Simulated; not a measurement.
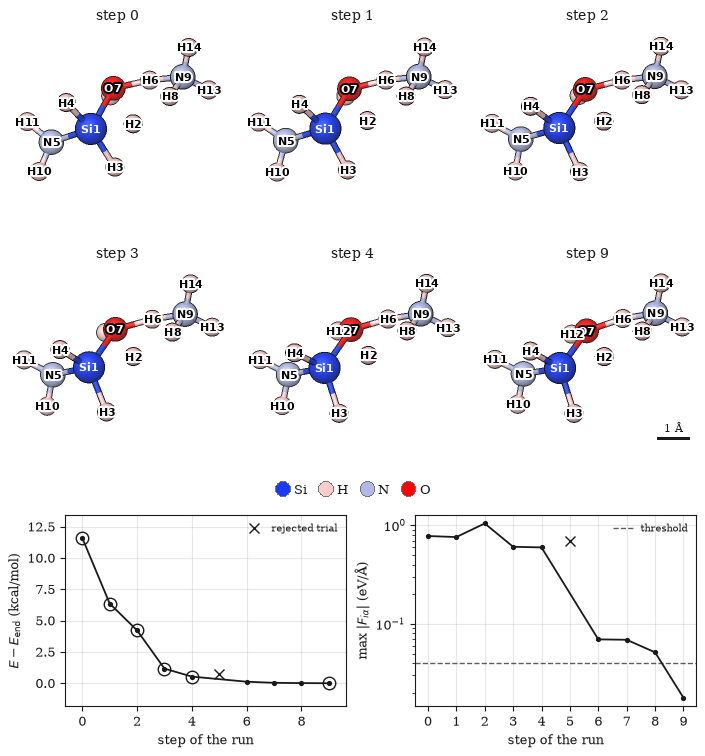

Frames of a constrained relaxation of SiN2H10O, marked on the history of the run. The picture is a ball-and-stick view, seen from a free direction.

The reaction that was planned forms Si1–O7, H6–N9, H2–H8 and breaks Si1–H2, H6–O7, H8–N9 (atoms numbered from 1 in input order).

All numbers below come from RKS PBE0-D4/def2-SVP. Settings: held fixed: the distance between atoms 1 (Si) and 7 (O), the distance between atoms 6 (H) and 9 (N), the distance between atoms 2 (H) and 8 (H), the distance between atoms 1 (Si) and 2 (H), the distance between atoms 6 (H) and 7 (O), the distance between atoms 8 (H) and 9 (N), counting from 1; force threshold 0.04 eV/Å; at most 150 steps.

**Describe the path.**

The largest move after the best rigid fit is that of H3, 0.64 Å. By element the largest moves are H 0.64 Å, N 0.26 Å, O 0.18 Å, Si 0.09 Å. Among the contacts that change: Si1–N5 1.772 → 1.833 Å, Si1–H3 1.474 → 1.502 Å, O7–H12 0.956 → 0.976 Å, N5–H10 1.007 → 1.017 Å. Bond angles that change, for instance: H3–Si1–H4 153.7° → 120.7°, H4–Si1–O7 98.7° → 117.4°, H3–Si1–O7 104.5° → 120.4°. After 8 accepted moves (9 points after the start) the energy has fallen by 11.6 kcal/mol. Largest force component left free by the constraints: 0.78 eV/Å at the start, 0.018 eV/Å at the end. The line search rejected the trial step at point 5 of the run, counted from 0. From step 0 to 1: H10 moves most (0.19 Å), energy −5.23 kcal/mol. From step 1 to 2: H3 moves most (0.19 Å), energy −2.15 kcal/mol. From step 2 to 3: H3 moves most (0.20 Å), energy −3.05 kcal/mol. From step 3 to 4: H3 moves most (0.11 Å), energy −0.64 kcal/mol. From step 4 to 9: H12 moves most (0.12 Å), energy −0.53 kcal/mol.

Run time: the PBE0-D4/def2-SVP run behind this (14 atoms in its input) took 8.5 s (wall time) on 8 threads of Arm Neoverse V2. Command: `dft run in.yaml --threads 8 --pin off --events-out ev --progress --plain --max-ram 19148MiB`. The host was shared, so the time is rough. The program was a development build.
